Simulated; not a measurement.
## Metal on semiconductor: SiC/ZrN

Wanted: barrier heights, local density of states and T(E) for SiC/ZrN. The semiconductor is SiC zinc blende(111), undoped, with its far face capped by hydrogen, and the metal is ZrN rock salt(111), with SiC wurtzite(0001) between them (whole bilayers). After relaxation the nearest pair at the metal is N–Si at 1.75 Å, along the normal. The common net has a side of 3.097 Å, which strains the semiconductor by +0.0 %, the layer between by +0.2 % and the metal by -4.8 %, against typed lattice constants near PBE's. The first steps treat the bulk crystals alone.

Method: PBE DFT, plane waves, PAW files, in the first sound run; inputs show where later runs differ.

## 1. The structure

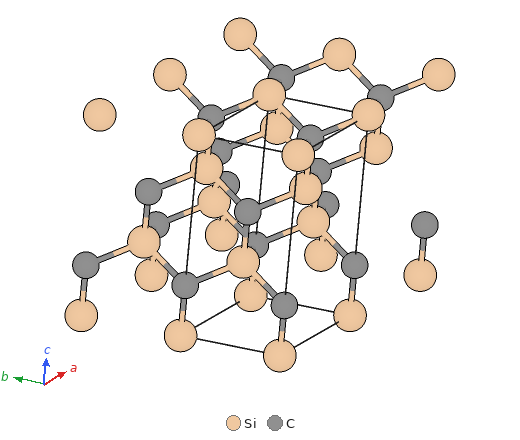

The starting structure, seen from a free direction (silicon light orange, carbon grey). 2×2×1 cells are drawn. Bonds to atoms that aren't drawn are left out. Some periodic images of atoms are drawn too.

## 2. The strained electrode, electrode SiC zinc blende(111)

The electrode is held to the junction's net and relaxed along the normal; its spacing is used for the ideal lead layers.

input.yaml reads:

```yaml
crystal:
  lattice:
    - [3.097, 0.0, 0.0]
    - [-1.5485, 2.6820806755, 0.0]
    - [0.0, 0.0, 7.5866014998]
  atoms:
    - { symbol: Si, position: [0.0, 0.0, 0.0] }
    - { symbol: C, position: [0.0, 0.0, 0.25] }
    - { symbol: Si, position: [0.3333333333, 0.6666666667, 0.3333333333] }
    - { symbol: C, position: [0.3333333333, 0.6666666667, 0.5833333333] }
    - { symbol: Si, position: [0.6666666667, 0.3333333333, 0.6666666667] }
    - { symbol: C, position: [0.6666666667, 0.3333333333, 0.9166666667] }
kpoints:
  mp_grid: { grid: [12, 12, 4] }
scf:
  occupations: { method: fermi_dirac, width: 0.1 }
  max_iter: 150
hamiltonian:
  xc: pbe
relax:
  f_tol: 0.01
  max_steps: 40
  cell: { fix: [a, b, angles] }
```

The run is started by

```bash
> dft run input.yaml --threads 4 --pin off --max-ram 16384MiB --backend cpu --events-out ev --progress --plain --runs-dir out
```

Numbers of over 12 decimals in the logs are rounded to 6 here.

What it wrote:

```text
Engine: dft, aarch64-unknown-linux-gnu
Pseudopotentials: kind: paw
Pseudopotential: Si, paw, valence charge 4, recommended cutoff 420 eV (normal), Si.paw
Pseudopotential: C, paw, valence charge 4, recommended cutoff 420 eV (normal), C.paw
Functional definition: PBE
  parameter kappa = 0.804
  parameter beta = 0.066725
  exchange = pbe_x(kappa = kappa, mu = beta*pi^2/3)
  correlation = pbe_c(beta = beta)
Crystal: 6 atoms, lattice volume = 63.017 Å³
Basis set: ecut = 420 eV, 1225 PW (Γ), exchange–correlation on 48×48×108 points (8 copies of the dense FFT grid, shifted against one another)
Bands: 18, of which v1, the nominal top of the filled ones, is band 12 counted from 1 (11 counted from 0)
Symmetry: 18 space group operations
Space group: R3m (ITA 160), of the structure as read, at distance tolerance 4.0e-5 Å
k-points: 69 of 576 (time reversal used)
Non-local potential: Si, projectors of the file, l = 0: 2, l = 1: 2, l = 2: 2
Non-local potential: C, projectors of the file, l = 0: 2, l = 1: 2, l = 2: 1
PAW form: soft (Blöchl's): semilocal exchange-correlation on the pseudo side does not see the compensation charge
PAW one-centre angular grid: Si, 110 points (default); XC on 64 Gauss nodes
PAW one-centre angular grid: C, 110 points (default); XC on 64 Gauss nodes
Initial density: superposition of atomic densities (neutral atoms: chi_scale 0, normalization atom), corrected by the library's trained network
Initial wavefunctions: pseudopotential atomic-orbital guess
Functional: x = pbe(κ = 0.804, μ = 0.219515), c = pbe(β = 0.066725)
SCF iter   1: F=—  HF=-2661.480583 eV  |F-HF|=—  |Δ(HF+E_count)|=         —  Δρ=2.38e-3  dr2=3.80e-3  ethr=1.77e-3  ⟨swp⟩=5.7  Hψ=7146  notcnv=0
preconditioner: auto → none  [insulator: Δε(μ)=1.348 eV  Ē_g=11.854 eV  σ=0.100 eV  W_gap=1.00  n_scr=4 (ndim 8)  ℏωp=22.9 eV  f_vac=0.000  D(μ)=0.00/eV (n_scr^D=0)  ε∞_Penn≈4.7]
SCF iter   2: F=—  HF=-2661.480514 eV  |F-HF|=—  |Δ(HF+E_count)|=   6.86e-5  Δρ=5.54e-4  dr2=5.85e-5  ethr=1.58e-5  ⟨swp⟩=2.3  Hψ=2590  notcnv=0
SCF iter   3: F=—  HF=-2661.480679 eV  |F-HF|=—  |Δ(HF+E_count)|=   1.65e-4  Δρ=2.58e-4  dr2=1.20e-5  ethr=2.44e-7  ⟨swp⟩=2.8  Hψ=1980  notcnv=0
iter 4 did not close the SCF: its close was put off for the readings that it lacked (scf_convergence_deferred on its scf_iter line)
SCF iter   4: F=-2661.480725 eV  HF=-2661.480725 eV  |F-HF|=1.88e-7  |Δ(HF+E_count)|=   4.61e-5  Δρ=1.36e-5  dr2=5.17e-8  ethr=5.01e-8  ⟨swp⟩=2.0  Hψ=1946  notcnv=0
iter 5 did not close the SCF: its close was put off for the readings that it lacked (scf_convergence_deferred on its scf_iter line)
SCF iter   5: F=-2661.480725 eV  HF=-2661.480725 eV  |F-HF|=7.41e-10  |Δ(HF+E_count)|=   2.12e-7  Δρ=1.49e-6  dr2=9.24e-10  ethr=2.16e-10  ⟨swp⟩=2.0  Hψ=1968  notcnv=0
SCF iter   6: F=-2661.480725 eV  HF=-2661.480725 eV  |F-HF|=3.09e-11  |Δ(HF+E_count)|=  8.72e-10  Δρ=2.40e-7  dr2=2.16e-11  ethr=3.85e-12  ⟨swp⟩=1.4  Hψ=3467  notcnv=0
SCF 1 converged in 6 iterations: F = -2661.480725 eV  dr2 = 2.16e-11
  greatest PAW one-centre occupation: 0.643 electrons in one spin orbital (limit 2), on the C atom at site 5 (counted from 0), in its partial waves of l = 0
relax step   1: F+E_penalty+E_count = -2661.48072521 eV  Δ(F+E_penalty+E_count) = +0.000e0 eV  max|allowed force component| = 6.019e-4 eV/Å  Δτ_max = 0.0000 Å  P = -0.028 GPa  Ω = 63.017 Å³  fix = [a, b, alpha, beta, gamma]  reactions: a -0.015, b -0.015 GPa  (6 SCF iters, dr2 threshold 1.00e-7 eV, accepted)
Crystal: 6 atoms, lattice volume = 63.013 Å³
Initial density: handed on by an earlier stage of this run
Initial wavefunctions: those handed on with the density
iter 1 solved again at ethr=1.37e-9 eV; its pass at ethr=3.10e-3 eV (dr2=3.29e-7 eV) is discarded
SCF iter   1: F=—  HF=-2661.480711 eV  |F-HF|=—  |Δ(HF+E_count)|=         —  Δρ=2.20e-5  dr2=3.34e-7  ethr=1.37e-9  ⟨swp⟩=2.7  Hψ=6870  notcnv=0
preconditioner: auto → none  [insulator: Δε(μ)=1.373 eV  Ē_g=11.864 eV  σ=0.100 eV  W_gap=1.00  n_scr=4 (ndim 8)  ℏωp=22.9 eV  f_vac=0.000  D(μ)=0.00/eV (n_scr^D=0)  ε∞_Penn≈4.7]
SCF iter   2: F=—  HF=-2661.480735 eV  |F-HF|=—  |Δ(HF+E_count)|=   2.39e-5  Δρ=5.92e-6  dr2=1.72e-8  ethr=1.37e-9  ⟨swp⟩=2.0  Hψ=2070  notcnv=0
iter 3 did not close the SCF: its close was put off for the readings that it lacked (scf_convergence_deferred on its scf_iter line)
SCF iter   3: F=-2661.480735 eV  HF=-2661.480735 eV  |F-HF|=8.64e-11  |Δ(HF+E_count)|=   4.45e-9  Δρ=1.91e-6  dr2=1.30e-9  ethr=7.19e-11  ⟨swp⟩=2.1  Hψ=2054  notcnv=0
iter 4 did not close the SCF: its close was put off for the readings that it lacked (scf_convergence_deferred on its scf_iter line)
SCF iter   4: F=-2661.480735 eV  HF=-2661.480735 eV  |F-HF|=1.64e-11  |Δ(HF+E_count)|=  2.50e-11  Δρ=3.09e-7  dr2=2.37e-11  ethr=5.40e-12  ⟨swp⟩=2.0  Hψ=2072  notcnv=0
iter 5 did not close the SCF: its close was put off for the readings that it lacked (scf_convergence_deferred on its scf_iter line)
SCF iter   5: F=-2661.480735 eV  HF=-2661.480735 eV  |F-HF|=9.09e-13  |Δ(HF+E_count)|=  1.86e-11  Δρ=2.91e-8  dr2=3.26e-13  ethr=1.00e-12  ⟨swp⟩=1.0  Hψ=1242  notcnv=0
iter 6 did not close the SCF: its close was put off for the readings that it lacked (scf_convergence_deferred on its scf_iter line)
SCF iter   6: F=-2661.480735 eV  HF=-2661.480735 eV  |F-HF|=4.55e-13  |Δ(HF+E_count)|=  4.55e-13  Δρ=5.73e-9  dr2=1.10e-14  ethr=1.00e-12  ⟨swp⟩=1.0  Hψ=1242  notcnv=0
SCF iter   7: F=-2661.480735 eV  HF=-2661.480735 eV  |F-HF|=0.00e0  |Δ(HF+E_count)|=  1.36e-12  Δρ=1.24e-9  dr2=7.56e-16  ethr=1.00e-12  ⟨swp⟩=1.0  Hψ=2760  notcnv=0
SCF 2 converged in 7 iterations: F = -2661.480735 eV  dr2 = 7.56e-16
relax step   2: F+E_penalty+E_count = -2661.48073472 eV  Δ(F+E_penalty+E_count) = -9.504e-6 eV  max|allowed force component| = 1.022e-3 eV/Å  Δτ_max = 0.0000 Å  P = -0.011 GPa  Ω = 63.013 Å³  energy of the carried Pulay correction = +8.637e-6 eV  fix = [a, b, alpha, beta, gamma]  reactions: a -0.010, b -0.010 GPa  (7 SCF iters, dr2 threshold 7.10e-9 eV, accepted)
Initial wavefunctions: pseudopotential atomic-orbital guess (no wavefunctions were taken with the density)
iter 1 solved again at ethr=7.88e-8 eV; its pass at ethr=3.10e-3 eV (dr2=1.89e-5 eV) is discarded
SCF iter   1: F=—  HF=-2661.480711 eV  |F-HF|=—  |Δ(HF+E_count)|=         —  Δρ=4.10e-6  dr2=4.73e-9  ethr=7.88e-8  ⟨swp⟩=3.0  Hψ=10492  notcnv=0
eigensolver tolerance schedule: the retry pair's looser diagonalisation over-reported the residual by 3996.91 of it (diagonalisation noise at 0.11 of the residual, at the tolerance the schedule requests for it); recorded, not acted on — ethr = c·dr2/N_el stays at c = 1.0e-1
SCF iter   2: F=—  HF=-2661.480735 eV  |F-HF|=—  |Δ(HF+E_count)|=   2.40e-5  Δρ=2.24e-6  dr2=1.79e-9  ethr=1.97e-11  ⟨swp⟩=3.0  Hψ=2815  notcnv=0
SCF iter   3: F=—  HF=-2661.480735 eV  |F-HF|=—  |Δ(HF+E_count)|=  2.13e-10  Δρ=1.44e-6  dr2=6.54e-10  ethr=7.44e-12  ⟨swp⟩=1.0  Hψ=1242  notcnv=0
SCF iter   4: F=—  HF=-2661.480735 eV  |F-HF|=—  |Δ(HF+E_count)|=  4.27e-11  Δρ=9.20e-7  dr2=2.44e-10  ethr=2.73e-12  ⟨swp⟩=1.0  Hψ=1242  notcnv=0
SCF iter   5: F=—  HF=-2661.480735 eV  |F-HF|=—  |Δ(HF+E_count)|=  1.82e-12  Δρ=7.00e-7  dr2=1.37e-10  ethr=1.02e-12  ⟨swp⟩=1.0  Hψ=1242  notcnv=0
SCF iter   6: F=—  HF=-2661.480735 eV  |F-HF|=—  |Δ(HF+E_count)|=  9.09e-13  Δρ=5.39e-7  dr2=8.16e-11  ethr=1.00e-12  ⟨swp⟩=1.0  Hψ=1242  notcnv=0
iter 7 did not close the SCF: its close was put off for the readings that it lacked (scf_convergence_deferred on its scf_iter line)
SCF iter   7: F=-2661.480735 eV  HF=-2661.480735 eV  |F-HF|=1.82e-12  |Δ(HF+E_count)|=  9.09e-13  Δρ=2.86e-7  dr2=2.31e-11  ethr=1.00e-12  ⟨swp⟩=1.0  Hψ=1242  notcnv=0
iter 8 did not close the SCF: its close was put off for the readings that it lacked (scf_convergence_deferred on its scf_iter line)
SCF iter   8: F=-2661.480735 eV  HF=-2661.480735 eV  |F-HF|=4.55e-13  |Δ(HF+E_count)|=  9.09e-13  Δρ=1.04e-7  dr2=3.04e-12  ethr=1.00e-12  ⟨swp⟩=1.0  Hψ=1242  notcnv=0
iter 9 did not close the SCF: its close was put off for the readings that it lacked (scf_convergence_deferred on its scf_iter line)
SCF iter   9: F=-2661.480735 eV  HF=-2661.480735 eV  |F-HF|=4.55e-13  |Δ(HF+E_count)|=  9.09e-13  Δρ=3.64e-8  dr2=3.63e-13  ethr=1.00e-12  ⟨swp⟩=1.0  Hψ=1242  notcnv=0
iter 10 did not close the SCF: its close was put off for the readings that it lacked (scf_convergence_deferred on its scf_iter line)
SCF iter  10: F=-2661.480735 eV  HF=-2661.480735 eV  |F-HF|=1.36e-12  |Δ(HF+E_count)|=  4.55e-13  Δρ=3.81e-10  dr2=8.67e-17  ethr=1.00e-12  ⟨swp⟩=1.0  Hψ=1242  notcnv=0
SCF iter  11: F=-2661.480735 eV  HF=-2661.480735 eV  |F-HF|=9.09e-13  |Δ(HF+E_count)|=  9.09e-13  Δρ=4.02e-10  dr2=8.26e-17  ethr=1.00e-12  ⟨swp⟩=1.0  Hψ=2766  notcnv=0
SCF 3 converged in 11 iterations: F = -2661.480735 eV  dr2 = 8.26e-17
relax step   3: F+E_penalty+E_count = -2661.48073472 eV  Δ(F+E_penalty+E_count) = +2.274e-12 eV  max|allowed force component| = 1.022e-3 eV/Å  Δτ_max = 0.0000 Å  P = -0.012 GPa  Ω = 63.013 Å³  fix = [a, b, alpha, beta, gamma]  reactions: a -0.011, b -0.011 GPa  stress off target by 1.37e-2 GPa on what of the cell is left free  SCF on the basis re-selected at this cell (its energy is not comparable with the rows above)  (11 SCF iters)
basis re-selected at this cell: Δ(F+E_penalty+E_count) = +2.274e-12 eV, ΔP = -0.000 GPa vs the last step (what re-selecting the basis moved, of the pressure what is left beyond the Pulay correction that the steps carried, after the strain that the cell walked since its last selection, with what the two solves' SCF thresholds leave and, on support functions, any second-order correction that the steps lacked; it is no  [...]
SCF converged after 11 iterations
Free energy (F): -2661.480735 eV
Harris-Foulkes:  -2661.480735 eV  (|F-HF|=9.09e-13)
Internal energy: -2661.480680 eV  (E = F + TS)
E sigma→0 (E₀):  -2661.480708 eV
Entropy (-TS):   -0.000054 eV (-0.009 meV/atom)
Fermi energy:    10.071551 eV
--- Per-component energies (eV) ---
  E_band       = 82.509951
  E_kinetic    = 404.742827
  E_local      = -315.956988  (includes V_loc(G=0)·N_el)
  E_nonlocal   = 154.990211
  E_hartree    = 96.611039
  E_xc         = -315.708293
  E_vxc        = -327.066085  (∫ρ·V_xc dr)
  E_paw        = -1836.062422  (= ΣΔE_a)
  E_vpaw       = -27.422126  (= ΣTr[D̂ρ^β])
  E_aug_tail   = 0.000034  (compensation charges beyond the density's cutoff)
  E_ewald      = -850.097088
  E_smearing   = -0.000054  (= −TS)
  E_closure    = 0.000000  (closes the sum)
  Σ components = -2661.480735   (vs F -2661.480735, Δ=0.00e0)
--- Forces (eV/Å), atoms counted from 1 ---
  atom   1  Si    -0.00000000     0.00000000     0.00102225
  atom   2  C      0.00000000    -0.00000000    -0.00102214
  atom   3  Si    -0.00000000     0.00000000     0.00102225
  atom   4  C      0.00000000    -0.00000000    -0.00102214
  atom   5  Si    -0.00000000     0.00000000     0.00102225
  atom   6  C      0.00000000    -0.00000000    -0.00102214
  max |Σ_I F_I| component: 3.54e-7 eV/Å
--- Stress (GPa, compression-positive) ---
       -0.010601       0.000000      -0.000000
        0.000000      -0.010601      -0.000000
       -0.000000      -0.000000      -0.013740
  P = ⅓ Tr σ = -0.0116 GPa (-0.116 kbar)
--- Relaxed structure (2 steps of the walk, 2 accepted, 1 SCFs on fresh bases) ---
  F+E_penalty+E_count = -2661.48073472 eV   max|allowed force component| = 1.022e-3 eV/Å   (the final SCF, on the basis selected at the relaxed cell)
  cell:  # Å, volume = 63.0125 Å³
    - [3.097000, 0, 0]
    - [-1.548500, 2.682081, 0]
    - [0, 0, 7.586017]
  atoms:
    - { symbol: Si, position: [0, 0, -3.873759538431512e-6] }
    - { symbol: C, position: [0, 0, 0.250004] }
    - { symbol: Si, position: [0.333333, 0.666667, 0.333329] }
    - { symbol: C, position: [0.333333, 0.666667, 0.583337] }
    - { symbol: Si, position: [0.666667, 0.333333, 0.666663] }
    - { symbol: C, position: [0.666667, 0.333333, 0.916671] }
```

Wall time 5.5 s (4 threads of Arm Neoverse V2, shared host); peak memory 0.42 GiB.

Little changed from the start: no atom moved by 0.005 Å and no cell edge by 0.1 %.

This step gave:

- free energy: -2661.4807 eV
- Fermi energy: 10.07 eV
- pressure: -0.01165 GPa

[end of part 1 of 6]

[Logs are printed without paths, hosts, clocks, repeated set-up lines and the standing remarks that a program may print on its own settings, such as how far it seeks lower states.]

[Hosts, paths, dates, database ids (printed as entryN), source tags and the programs' standing remarks are cut or masked in the printed files.]
